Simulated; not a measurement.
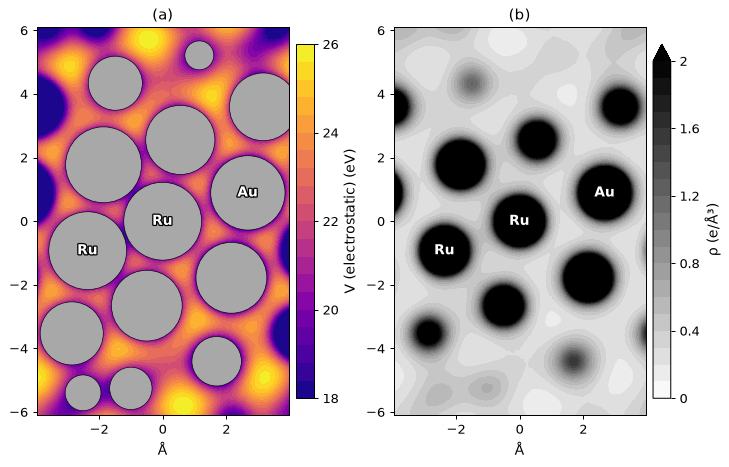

Ru4Au. (a) electrostatic potential (local pseudopotential plus Hartree) felt by an electron; (b) valence electron density on the (110) plane of the conventional cell. Grey discs cover the atomic cores in the potential map.

Space group P-1; a generated structure, not necessarily the stable one; not relaxed (largest force 0.3 eV/Å); computed without spin polarisation.

Method: DFT r2SCAN, scalar-relativistic, plane waves, PAW.

Core electrons are frozen (PAW), and the valence fields are smoothed inside the atomic spheres.

Question: Interpret the plot.

Answer: Atoms in the plane: Ru and Au. Atoms just off the plane (Ru, 0.3 Å away and Au, 0.4 Å away) can leave unmarked features too. Ru–Ru (2.54 Å): ρ at the midpoint is about 0.53 e/Å³. Between the atoms the lowest density in this plane is 0.15 e/Å³. Outside the cores the potential energy rises away from the atoms and is highest about 1.9 Å from the nearest atoms; its zero is arbitrary.

Cost: the r2SCAN single point behind this (20 atoms in its input) took 7.1 min on 4 threads of Arm Neoverse V1, with a peak memory of 3.9 GiB. The host was shared, so the time is rough. The program was a development build.
